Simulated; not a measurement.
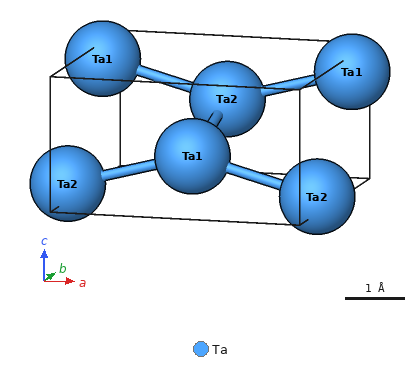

**Figure 1.** The input geometry (ball-and-stick view of the cell 2 times as large as that of the calculation, set on its symmetry axes, seen slightly off an axis; atoms are numbered from 1 in the order of the input).

Run report: Ta, geometry relaxation (part 1 of 2)

Ta (I4₁/amd, 2 atoms in the cell), computed with DFT, PBE, PAW with the program's default frozen-core files, scalar-relativistic, no spin polarisation.

Its volume is 0.60 times that of the source entry. It belongs to a series of runs on one base structure; here: shape and atoms relaxed at 0.6 of the volume. Figures and captions count atoms from 1; the log counts them from 0 in places.

**Log**
```
Engine: dft, x86_64-unknown-linux-gnu
Pseudopotentials: kind: paw
Pseudopotential: Ta, paw, valence charge 13, recommended cutoff 420 eV (normal), Ta.paw
Functional definition: PBE
  parameter kappa = 0.804
  parameter beta = 0.06672455060314922
  exchange = pbe_x(kappa = kappa, mu = beta*pi^2/3)
  correlation = pbe_c(beta = beta)
Crystal: 2 atoms, lattice volume = 23.621 Å³
Basis set: ecut = 420 eV, 451 PW (Γ), exchange–correlation on 48×48×48 points (8 copies of the dense FFT grid, shifted against one another)
Bands: 17, of which v1, the nominal top of the filled ones, is band 13 counted from 1 (12 counted from 0)
Symmetry: 16 space group operations
Space group: I41/amd (ITA 141), of the structure as read, at distance tolerance 2.9e-5 Å
k-points: 405 of 4913
Non-local potential: Ta, projectors of the file, l = 0: 3, l = 1: 2, l = 2: 2, l = 3: 1
PAW form: soft (Blöchl's): semilocal exchange-correlation on the pseudo side does not see the compensation charge
PAW one-centre angular grid: Ta, 590 points (default); XC on 64 Gauss nodes
Initial density: superposition of atomic densities (neutral atoms: chi_scale 0, normalization atom), corrected by the library's trained network
Initial wavefunctions: pseudopotential atomic-orbital guess
Functional: x = pbe(κ = 0.804, μ = 0.2195149727645171), c = pbe(β = 0.06672455060314922)
SCF iter   1: F=—  HF=-19856.166188 eV  |F-HF|=—  |Δ(HF+E_count)|=         —  Δρ=6.31e-2  dr2=4.68e-1  ethr=1.77e-3  ⟨swp⟩=5.5  Hψ=35459  notcnv=0
preconditioner: auto → none  [metal: Δε(μ)=0.008 eV  Ē_g=7.275 eV  σ=0.100 eV  W_gap=0.02  n_scr=4 (ndim 8)  ℏωp=24.2 eV  f_vac=0.000  D(μ)=1.44/eV (n_scr^D=16)  sad-step TF]
SCF iter   2: F=—  HF=-19856.069472 eV  |F-HF|=—  |Δ(HF+E_count)|=   9.67e-2  Δρ=3.77e-2  dr2=1.79e-1  ethr=1.77e-3  ⟨swp⟩=1.0  Hψ=10125  notcnv=0
SCF iter   3: F=—  HF=-19856.008961 eV  |F-HF|=—  |Δ(HF+E_count)|=   6.05e-2  Δρ=1.92e-3  dr2=3.47e-4  ethr=6.87e-4  ⟨swp⟩=2.0  Hψ=10367  notcnv=0
SCF iter   4: F=—  HF=-19856.008737 eV  |F-HF|=—  |Δ(HF+E_count)|=   2.24e-4  Δρ=2.58e-4  dr2=1.05e-5  ethr=1.33e-6  ⟨swp⟩=2.1  Hψ=11447  notcnv=0
SCF iter   5: F=—  HF=-19856.008728 eV  |F-HF|=—  |Δ(HF+E_count)|=   9.10e-6  Δρ=1.84e-5  dr2=2.25e-8  ethr=4.04e-8  ⟨swp⟩=2.0  Hψ=11685  notcnv=0
SCF iter   6: F=-19856.008728 eV  HF=-19856.008728 eV  |F-HF|=5.09e-11  |Δ(HF+E_count)|=   1.49e-8  Δρ=3.85e-6  dr2=1.07e-9  ethr=8.64e-11  ⟨swp⟩=6.0  Hψ=40769  notcnv=0
SCF 1 converged in 6 iterations: F = -19856.008728 eV  dr2 = 1.07e-9
  greatest PAW one-centre occupation: 1.000 electrons in one spin orbital (limit 2), on the Ta atom at site 1 (counted from 0), in its partial waves of l = 0
relax step   1: F+E_penalty+E_count = -19856.00872763 eV  Δ(F+E_penalty+E_count) = +0.000e0 eV  max|allowed force component| = 2.082e-17 eV/Å  Δτ_max = 0.0000 Å  P = +217.293 GPa  Ω = 23.621 Å³  fix = [volume]  reactions: volume +217.293 GPa  (6 SCF iters, dr2 threshold 1.00e-7 eV, accepted)
Basis set: ecut = 420 eV, 453 PW (Γ), exchange–correlation on 48×48×48 points (8 copies of the dense FFT grid, shifted against one another)
Initial density: handed on by an earlier stage of this run
Initial wavefunctions: those handed on with the density
iter 1 solved again at ethr=1.82e-5 eV; its pass at ethr=3.10e-3 eV (dr2=4.73e-3 eV) is discarded
SCF iter   1: F=—  HF=-19856.040369 eV  |F-HF|=—  |Δ(HF+E_count)|=         —  Δρ=4.76e-3  dr2=4.71e-3  ethr=1.82e-5  ⟨swp⟩=1.4  Hψ=47204  notcnv=0
preconditioner: auto → none  [metal: Δε(μ)=0.003 eV  Ē_g=7.347 eV  σ=0.100 eV  W_gap=0.01  n_scr=4 (ndim 8)  ℏωp=24.2 eV  f_vac=0.000  D(μ)=1.27/eV (n_scr^D=16)]
SCF iter   2: F=—  HF=-19856.038582 eV  |F-HF|=—  |Δ(HF+E_count)|=   1.79e-3  Δρ=1.62e-3  dr2=4.00e-4  ethr=1.81e-5  ⟨swp⟩=2.3  Hψ=10090  notcnv=0
SCF iter   3: F=—  HF=-19856.038454 eV  |F-HF|=—  |Δ(HF+E_count)|=   1.28e-4  Δρ=2.91e-4  dr2=4.44e-6  ethr=1.54e-6  ⟨swp⟩=2.6  Hψ=10802  notcnv=0
SCF iter   4: F=—  HF=-19856.038451 eV  |F-HF|=—  |Δ(HF+E_count)|=   3.75e-6  Δρ=1.17e-5  dr2=7.94e-9  ethr=1.71e-8  ⟨swp⟩=2.4  Hψ=12311  notcnv=0
iter 5 did not close the SCF: its close was put off for the readings that it lacked (scf_convergence_deferred on its scf_iter line)
SCF iter   5: F=-19856.038451 eV  HF=-19856.038451 eV  |F-HF|=1.09e-11  |Δ(HF+E_count)|=   5.28e-9  Δρ=1.11e-6  dr2=1.03e-10  ethr=3.05e-11  ⟨swp⟩=2.6  Hψ=9815  notcnv=0
SCF iter   6: F=-19856.038451 eV  HF=-19856.038451 eV  |F-HF|=7.28e-12  |Δ(HF+E_count)|=  3.27e-11  Δρ=1.20e-7  dr2=2.89e-12  ethr=1.00e-12  ⟨swp⟩=4.2  Hψ=34760  notcnv=0
SCF 2 converged in 6 iterations: F = -19856.038451 eV  dr2 = 2.89e-12
relax step   2: F+E_penalty+E_count = -19856.03845057 eV  Δ(F+E_penalty+E_count) = -2.972e-2 eV  max|allowed force component| = 1.388e-17 eV/Å  Δτ_max = 0.0000 Å  P = +216.662 GPa  Ω = 23.621 Å³  energy of the carried Pulay correction = -9.215e-6 eV  fix = [volume]  reactions: volume +216.662 GPa  (6 SCF iters, dr2 threshold 2.00e-7 eV, accepted)
iter 1 solved again at ethr=2.28e-8 eV; its pass at ethr=3.10e-3 eV (dr2=5.92e-6 eV) is discarded
SCF iter   1: F=—  HF=-19856.038528 eV  |F-HF|=—  |Δ(HF+E_count)|=         —  Δρ=2.17e-4  dr2=9.87e-6  ethr=2.28e-8  ⟨swp⟩=2.7  Hψ=43157  notcnv=0
SCF iter   2: F=—  HF=-19856.038522 eV  |F-HF|=—  |Δ(HF+E_count)|=   5.68e-6  Δρ=7.26e-5  dr2=8.11e-7  ethr=2.28e-8  ⟨swp⟩=2.8  Hψ=11583  notcnv=0
iter 3 did not close the SCF: its close was put off for the readings that it lacked (scf_convergence_deferred on its scf_iter line)
SCF iter   3: F=-19856.038522 eV  HF=-19856.038522 eV  |F-HF|=7.53e-10  |Δ(HF+E_count)|=   2.69e-7  Δρ=1.31e-5  dr2=9.24e-9  ethr=3.12e-9  ⟨swp⟩=2.5  Hψ=10183  notcnv=0
iter 4 did not close the SCF: its close was put off for the readings that it lacked (scf_convergence_deferred on its scf_iter line)
SCF iter   4: F=-19856.038522 eV  HF=-19856.038522 eV  |F-HF|=7.28e-12  |Δ(HF+E_count)|=   1.05e-9  Δρ=5.99e-7  dr2=2.69e-11  ethr=3.56e-11  ⟨swp⟩=2.4  Hψ=11921  notcnv=0
iter 5 did not close the SCF: its close was put off for the readings that it lacked (scf_convergence_deferred on its scf_iter line)
SCF iter   5: F=-19856.038522 eV  HF=-19856.038522 eV  |F-HF|=0.00e0  |Δ(HF+E_count)|=  3.64e-12  Δρ=7.48e-8  dr2=4.90e-13  ethr=1.00e-12  ⟨swp⟩=1.0  Hψ=6915  notcnv=0
iter 6 did not close the SCF: its close was put off for the readings that it lacked (scf_convergence_deferred on its scf_iter line)
SCF iter   6: F=-19856.038522 eV  HF=-19856.038522 eV  |F-HF|=3.64e-12  |Δ(HF+E_count)|=  3.64e-12  Δρ=1.42e-8  dr2=2.53e-14  ethr=1.00e-12  ⟨swp⟩=1.0  Hψ=6885  notcnv=0
SCF iter   7: F=-19856.038522 eV  HF=-19856.038522 eV  |F-HF|=1.09e-11  |Δ(HF+E_count)|=  3.64e-12  Δρ=2.19e-9  dr2=4.87e-16  ethr=1.00e-12  ⟨swp⟩=3.4  Hψ=23232  notcnv=0
SCF 3 converged in 7 iterations: F = -19856.038522 eV  dr2 = 4.87e-16
relax step   3: F+E_penalty+E_count = -19856.03852161 eV  Δ(F+E_penalty+E_count) = -7.104e-5 eV  max|allowed force component| = 6.939e-18 eV/Å  Δτ_max = 0.0000 Å  P = +216.672 GPa  Ω = 23.621 Å³  energy of the carried Pulay correction = -8.791e-6 eV  fix = [volume]  reactions: volume +216.672 GPa  (7 SCF iters, dr2 threshold 2.00e-7 eV, accepted)
Initial wavefunctions: pseudopotential atomic-orbital guess (no wavefunctions were taken with the density)
iter 1 solved again at ethr=5.35e-9 eV; its pass at ethr=3.10e-3 eV (dr2=1.39e-6 eV) is discarded
SCF iter   1: F=—  HF=-19856.038592 eV  |F-HF|=—  |Δ(HF+E_count)|=         —  Δρ=2.39e-4  dr2=3.41e-7  ethr=5.35e-9  ⟨swp⟩=3.9  Hψ=56858  notcnv=0
preconditioner: auto → none  [metal: Δε(μ)=0.005 eV  Ē_g=7.347 eV  σ=0.100 eV  W_gap=0.01  n_scr=4 (ndim 8)  ℏωp=24.2 eV  f_vac=0.000  D(μ)=1.27/eV (n_scr^D=16)]
SCF iter   2: F=—  HF=-19856.038600 eV  |F-HF|=—  |Δ(HF+E_count)|=   7.98e-6  Δρ=1.20e-4  dr2=8.46e-8  ethr=1.31e-9  ⟨swp⟩=1.1  Hψ=6920  notcnv=0
iter 3 did not close the SCF: its close was put off for the readings that it lacked (scf_convergence_deferred on its scf_iter line)
SCF iter   3: F=-19856.038604 eV  HF=-19856.038604 eV  |F-HF|=1.02e-10  |Δ(HF+E_count)|=   3.29e-6  Δρ=9.84e-7  dr2=3.46e-11  ethr=3.25e-10  ⟨swp⟩=1.8  Hψ=8397  notcnv=0
iter 4 did not close the SCF: its close was put off for the readings that it lacked (scf_convergence_deferred on its scf_iter line)
SCF iter   4: F=-19856.038604 eV  HF=-19856.038604 eV  |F-HF|=3.64e-12  |Δ(HF+E_count)|=  8.37e-11  Δρ=1.12e-7  dr2=5.46e-13  ethr=1.00e-12  ⟨swp⟩=2.2  Hψ=9994  notcnv=0
iter 5 did not close the SCF: its close was put off for the readings that it lacked (scf_convergence_deferred on its scf_iter line)
SCF iter   5: F=-19856.038604 eV  HF=-19856.038604 eV  |F-HF|=0.00e0  |Δ(HF+E_count)|=  3.64e-12  Δρ=1.14e-8  dr2=2.02e-14  ethr=1.00e-12  ⟨swp⟩=1.0  Hψ=6885  notcnv=0
iter 6 did not close the SCF: its close was put off for the readings that it lacked (scf_convergence_deferred on its scf_iter line)
SCF iter   6: F=-19856.038604 eV  HF=-19856.038604 eV  |F-HF|=3.64e-12  |Δ(HF+E_count)|=    0.00e0  Δρ=2.79e-9  dr2=2.37e-16  ethr=1.00e-12  ⟨swp⟩=1.0  Hψ=6885  notcnv=0
SCF iter   7: F=-19856.038604 eV  HF=-19856.038604 eV  |F-HF|=3.64e-12  |Δ(HF+E_count)|=  3.64e-12  Δρ=2.57e-10  dr2=1.17e-17  ethr=1.00e-12  ⟨swp⟩=2.7  Hψ=19880  notcnv=0
SCF 4 converged in 7 iterations: F = -19856.038604 eV  dr2 = 1.17e-17
relax step   4: F+E_penalty+E_count = -19856.03860373 eV  Δ(F+E_penalty+E_count) = -8.213e-5 eV  max|allowed force component| = 1.388e-17 eV/Å  Δτ_max = 0.0000 Å  P = +216.677 GPa  Ω = 23.621 Å³  fix = [volume]  reactions: volume +216.677 GPa  stress off target by 2.54e-2 GPa on what of the cell is left free  SCF on the basis re-selected at this cell (its energy is not comparable with the rows above)  (7 SCF iters)
```

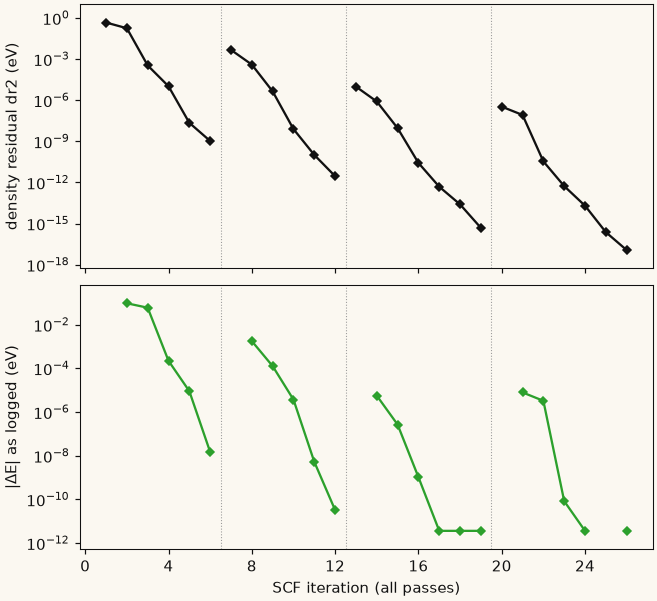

**Figure 2.** Convergence of the self-consistent field: density residual dr2 and size of the energy change against the SCF iteration. The dotted lines part the SCF passes of the relaxation: geometry steps, rejected trials and re-solves on a re-selected basis. The passes take 6, 6, 7 and 7 iterations.

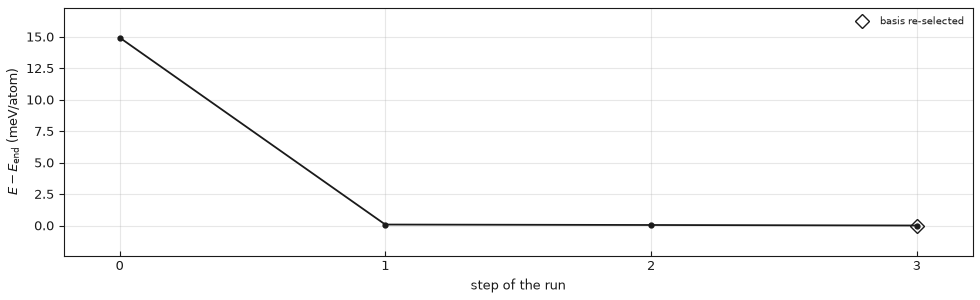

**Figure 3.** Progress of the relaxation, step by step (the first geometry is step 0 here and step 1 in the log).

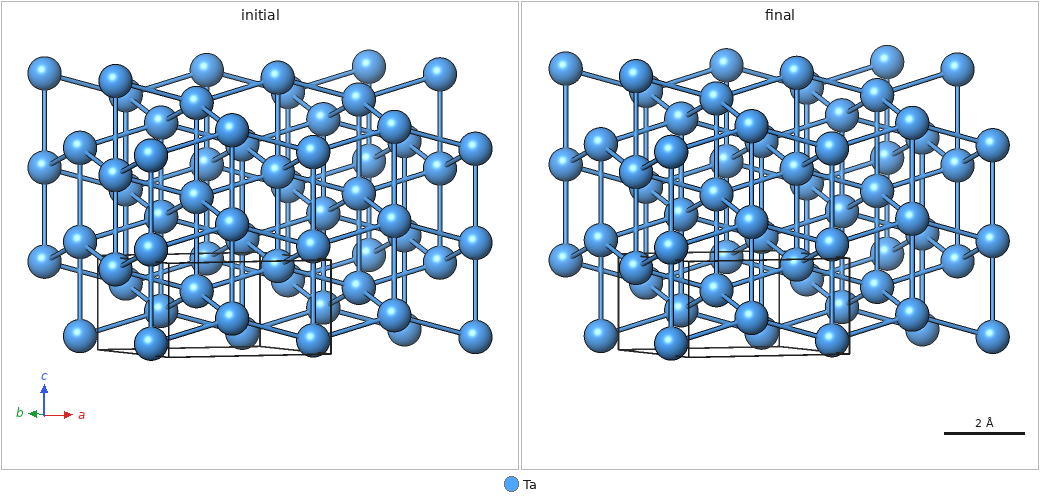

**Figure 4.** Before (left) and after (right) the relaxation, at one scale (ball-and-stick view of the cell 2 times as large as that of the calculation, set on its symmetry axes, repeated 2 × 2 × 3, seen at an oblique angle). After 2 geometry steps the energy has fallen by 14.9 meV per atom. All forces vanish by symmetry, so only the cell relaxes. The pressure goes from 217.29 to 216.68 GPa. No atom moves by more than 0.005 Å relative to the cell. The drawn cell changes at constant volume: a = b 4.461 → 4.421 Å (−0.9 %), c 2.374 → 2.417 Å (+1.8 %). Distances before and after: Ta1–Ta1 2.374 → 2.417 Å, Ta1–Ta2 2.308 → 2.291 Å. The space group stays I4_1/amd (No. 141). A last SCF at the same geometry on a re-selected plane-wave basis shifts the energy by next to nothing (0.0 meV per atom). (Atoms are counted from 1 in the order of the input.)

The run behind this (2 atoms in its input) took 33 s (wall time) on one thread of Intel Xeon Platinum 8488C (Sapphire Rapids), with a peak memory of 0.49 GiB. Command: `dft run input.yaml --threads 1 --pin off --max-ram 2048MiB --backend cpu --events-out ev --progress --plain --runs-dir out`. The host was shared, so the time is rough. The program was a development build.
